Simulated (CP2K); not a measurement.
**C2H5NO (N-methylformamide): BLYP-D3(BJ)/DZVP-MOLOPT-SR-GTH (core potential)**

What is the vertical ionisation energy of C2H5NO (N-methylformamide) at BLYP-D3(BJ)/DZVP-MOLOPT-SR-GTH (core potential)? 

The results are computed with CP2K 2026.2.

4 further runs of the same task are left out: 2 that didn't finish, 2 set aside as unsound or not needed.

## Step 1: The system as given

The species is C2H5NO (9 atoms), meant as a singlet with charge 0. As SMILES, `CNC=O`. The coordinates come from a PBE0-D4/def2-TZVP relaxation. This is one conformer, not always the lowest.

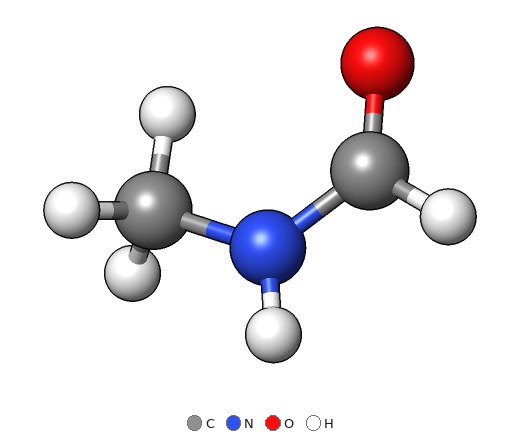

The structure, seen from a chosen angle (carbon grey, nitrogen blue, oxygen red, hydrogen white).

## Step 2: A single-point energy at BLYP-D3(BJ)/DZVP-MOLOPT-SR-GTH (core potential)

qs.inp reads:

```
&force_eval
   method QS
   &dft
      basis_set_file_name BASIS_MOLOPT
      potential_file_name GTH_POTENTIALS
      charge 0
      multiplicity 1
      &qs
         method GPW
         eps_default 1.0E-10
      &end qs
      &mgrid
         cutoff 400
         rel_cutoff 50
         ngrids 4
      &end mgrid
      &poisson
         periodic NONE
         poisson_solver MULTIPOLE
      &end poisson
      &scf
         scf_guess ATOMIC
         eps_scf 1.0E-06
         max_scf 40
         &ot ON
            minimizer DIIS
            preconditioner FULL_SINGLE_INVERSE
         &end ot
         &outer_scf
            eps_scf 1.0E-06
            max_scf 8
         &end outer_scf
      &end scf
      &xc
         &xc_functional BLYP
         &end xc_functional
         &vdw_potential
            potential_type PAIR_POTENTIAL
            &pair_potential
               type DFTD3(BJ)
               parameter_file_name dftd3.dat
               reference_functional BLYP
               r_cutoff 15
            &end pair_potential
         &end vdw_potential
      &end xc
      &print
         &moments
            periodic F
            reference COM
            max_moment 1
         &end moments
         &mo_cubes
            nlumo 5
            nhomo -1
            write_cube F
         &end mo_cubes
         &hirshfeld OFF
         &end hirshfeld
      &end print
   &end dft
   &subsys
      &cell
         abc [angstrom] 9.8 9.7 10.6
         periodic NONE
      &end cell
      &coord
         C      4.327300     5.483850     4.470650
         N      4.308600     4.483450     5.507350
         C      5.304600     4.341050     6.408250
         O      6.308200     5.013750     6.456750
         H      4.285500     5.027350     3.478650
         H      3.491800     6.180750     4.575250
         H      5.260400     6.036850     4.565150
         H      3.524100     3.859050     5.576850
         H      5.103800     3.519250     7.121350
      &end coord
      &kind C
         basis_set DZVP-MOLOPT-SR-GTH-q4
         potential GTH-BLYP-q4
      &end kind
      &kind N
         basis_set DZVP-MOLOPT-SR-GTH-q5
         potential GTH-BLYP-q5
      &end kind
      &kind O
         basis_set DZVP-MOLOPT-SR-GTH-q6
         potential GTH-BLYP-q6
      &end kind
      &kind H
         basis_set DZVP-MOLOPT-SR-GTH-q1
         potential GTH-BLYP-q1
      &end kind
   &end subsys
&end force_eval

&global
   project_name qs
   run_type ENERGY
   print_level MEDIUM
&end global
```

On the command line:

```bash
$ OMP_NUM_THREADS=1 cp2k.psmp -i qs.inp > qs.out 2>&1
```

Log:

```text
CP2K| version string:                                       CP2K version 2026.2
[...]
 GLOBAL| Method name                                                        CP2K
[...]
 GLOBAL| Run type                                                         ENERGY
[...]
 DFT| Spin restricted Kohn-Sham (RKS) calculation                            RKS
 DFT| Multiplicity                                                             1
[...]
 DFT| Charge                                                                   0
[...]
 FUNCTIONAL| BECKE88:
 FUNCTIONAL| LYP:
[...]
 QS| Method:                                                                 GPW
[...]
 QS| Density cutoff [a.u.]:                                                200.0
[...]
 QS| Relative density cutoff [a.u.]:                                        25.0
[...]
                             - Atoms:                                          9
[...]
                             - Spherical basis functions:                     77
[...]
 Number of electrons:                                                         24
[...]
     1 OT DIIS     0.80E-01    0.6     0.16487825       -36.5175057452 -3.65E+01
[...]
    10 OT DIIS     0.80E-01    0.7     0.00000092       -40.2547442632 -5.62E-10
  *** SCF run converged in    10 steps ***
[...]
  Overlap energy of the core charge distribution:               0.00000167977110
  Self energy of the core charge distribution:               -100.40542059293237
  Core Hamiltonian energy:                                     30.40478471294890
  Hartree energy:                                              41.04326728266959
  Exchange-correlation energy:                                -11.28680056935692
  Dispersion energy:                                           -0.01057677632740
  Total energy:                                               -40.25474426322711
[...]
                     Mulliken Population Analysis
 #  Atom  Element  Kind  Atomic population                           Net charge
       1     C        1          4.187568                             -0.187568
       2     N        2          5.016410                             -0.016410
       3     C        1          3.851387                              0.148613
       4     O        3          6.324904                             -0.324904
       5     H        4          0.930534                              0.069466
       6     H        4          0.930393                              0.069607
       7     H        4          0.923462                              0.076538
       8     H        4          0.887537                              0.112463
       9     H        4          0.947805                              0.052195
 # Total charge                             24.000000                  0.000000
[...]
  Dipole moment [Debye]
    X= -0.3460596E+01 Y= -0.1175289E+01 Z= -0.1361170E+01  Total=      3.8999755
[...]
 HOMO - LUMO gap [eV] :    5.560935
 ENERGY| Total FORCE_EVAL ( QS ) energy [hartree]            -40.254744263227110
[...]
```

Wall time 36 s (1 thread of Arm Neoverse V2, shared host); peak memory 0.79 GiB.

## Step 3: The doublet cation, same level

calc.inp reads:

```
&GLOBAL
 PROJECT calc
 RUN_TYPE ENERGY
 PRINT_LEVEL MEDIUM
&END

&FORCE_EVAL
 METHOD QUICKSTEP
 &DFT
  BASIS_SET_FILE_NAME BASIS_MOLOPT
  POTENTIAL_FILE_NAME GTH_POTENTIALS
  CHARGE 1
  MULTIPLICITY 2
  SPIN_POLARIZED T
  &QS
   METHOD GPW
   EPS_DEFAULT 1.0E-10
  &END
  &MGRID
   CUTOFF 400
   REL_CUTOFF 50
   NGRIDS 4
  &END
  &POISSON
   PERIODIC NONE
   POISSON_SOLVER MULTIPOLE
  &END
  &SCF
   SCF_GUESS ATOMIC
   EPS_SCF 1.0E-06
   MAX_SCF 40
   &OT
    MINIMIZER CG
    PRECONDITIONER FULL_SINGLE_INVERSE
   &END
   &OUTER_SCF
    EPS_SCF 1.0E-06
    MAX_SCF 10
   &END
  &END
  &XC
   &XC_FUNCTIONAL BLYP
   &END
   &VDW_POTENTIAL
    POTENTIAL_TYPE PAIR_POTENTIAL
    &PAIR_POTENTIAL
     TYPE DFTD3(BJ)
     PARAMETER_FILE_NAME dftd3.dat
     REFERENCE_FUNCTIONAL BLYP
     R_CUTOFF 15
    &END
   &END
  &END
  &PRINT
   &MOMENTS
    PERIODIC F
    REFERENCE COM
    MAX_MOMENT 1
   &END
   &MO_CUBES
    NLUMO 3
    NHOMO -1
    WRITE_CUBE F
   &END
   &HIRSHFELD OFF
   &END
  &END
 &END
 &SUBSYS
  &CELL
   ABC 9.8 9.7 10.6
   PERIODIC NONE
  &END
  &COORD
   SCALED T
   C    0.44156122   0.56534536   0.42175943
   N    0.43965306   0.46221134   0.51956132
   C    0.54128571   0.44753093   0.60455189
   O    0.64369388   0.51688144   0.60912736
   H    0.43729592   0.51828351   0.32817453
   H    0.35630612   0.63719072   0.43162736
   H    0.53677551   0.62235567   0.43067453
   H    0.35960204   0.39784021   0.52611792
   H    0.52079592   0.36280928   0.67182547
  &END
  &KIND C
   BASIS_SET DZVP-MOLOPT-SR-GTH-q4
   POTENTIAL GTH-BLYP-q4
  &END
  &KIND N
   BASIS_SET DZVP-MOLOPT-SR-GTH-q5
   POTENTIAL GTH-BLYP-q5
  &END
  &KIND O
   BASIS_SET DZVP-MOLOPT-SR-GTH-q6
   POTENTIAL GTH-BLYP-q6
  &END
  &KIND H
   BASIS_SET DZVP-MOLOPT-SR-GTH-q1
   POTENTIAL GTH-BLYP-q1
  &END
 &END
&END
```

On the command line:

```bash
$ OMP_NUM_THREADS=1 cp2k.psmp -i calc.inp > calc.out 2>&1
```

Log, cut to the lines that bear on the results:

```text
CP2K| version string:                                       CP2K version 2026.2
[...]
 GLOBAL| Method name                                                        CP2K
[...]
 GLOBAL| Run type                                                         ENERGY
[...]
 DFT| Spin unrestricted (spin-polarized) Kohn-Sham calculation               UKS
 DFT| Multiplicity                                                             2
[...]
 DFT| Charge                                                                   1
[...]
 FUNCTIONAL| BECKE88:
 FUNCTIONAL| LYP:
[...]
 QS| Method:                                                                 GPW
[...]
 QS| Density cutoff [a.u.]:                                                200.0
[...]
 QS| Relative density cutoff [a.u.]:                                        25.0
[...]
                             - Atoms:                                          9
[...]
                             - Spherical basis functions:                     77
[...]
 Number of electrons:                                                         12
[...]
     1 OT CG       0.80E-01    1.3     0.09044541       -36.4189998356 -3.64E+01
[...]
    18 OT CG       0.17E+00    1.4     0.00000083       -39.9071466631 -1.97E-10
  *** SCF run converged in    18 steps ***
[...]
  Overlap energy of the core charge distribution:               0.00000167977148
  Self energy of the core charge distribution:               -100.40542059293237
  Core Hamiltonian energy:                                     29.97842079487322
  Hartree energy:                                              41.45603016211464
  Exchange-correlation energy:                                -10.92560193063293
  Dispersion energy:                                           -0.01057677630453
  Total energy:                                               -39.90714666311051
[...]
                     Mulliken Population Analysis
 #  Atom  Element  Kind  Atomic population (alpha,beta) Net charge  Spin moment
       1     C        1         2.055126     2.024146    -0.079272     0.030980
       2     N        2         2.594197     2.185014     0.220789     0.409183
       3     C        1         1.816970     1.909394     0.273636    -0.092423
[...]
  Dipole moment [Debye]
    X= -0.3561205E+01 Y= -0.1513866E+01 Z= -0.1156192E+01  Total=      4.0386567
[...]
 HOMO - LUMO gap [eV] :    0.428410
 ENERGY| Total FORCE_EVAL ( QS ) energy [hartree]            -39.907146663110510
[...]
```

Run time: 2 min. Hardware: 1 thread of Arm Neoverse V2, shared host; peak memory 1 GiB.

## Step 4: Results

At BLYP-D3(BJ)/DZVP-MOLOPT-SR-GTH (core potential):

```
                                          quantity          value
                      singlet C2H5NO: total energy   -40.25474 Eh
                     singlet C2H5NO: dipole moment         3.90 D
                       singlet C2H5NO: HOMO energy       -5.63 eV
                       singlet C2H5NO: LUMO energy       -0.07 eV
                     singlet C2H5NO: HOMO–LUMO gap        5.56 eV
                 singlet C2H5NO: dispersion energy  -27.77 kJ/mol
                      doublet cation: total energy   -39.90715 Eh
doublet cation: HOMO energy (highest over α and β)      -13.42 eV
 doublet cation: LUMO energy (lowest over α and β)      -13.00 eV
                 doublet cation: dispersion energy  -27.77 kJ/mol
                              doublet cation: ⟨S²⟩          0.764
vertical ionisation energy (to the doublet cation)       9.459 eV
```

What this shows: Removing an electron at fixed nuclei costs 9.46 eV (913 kJ/mol). −ε(HOMO) before ionisation, 5.63 eV, is 3.83 eV below this ionisation energy.
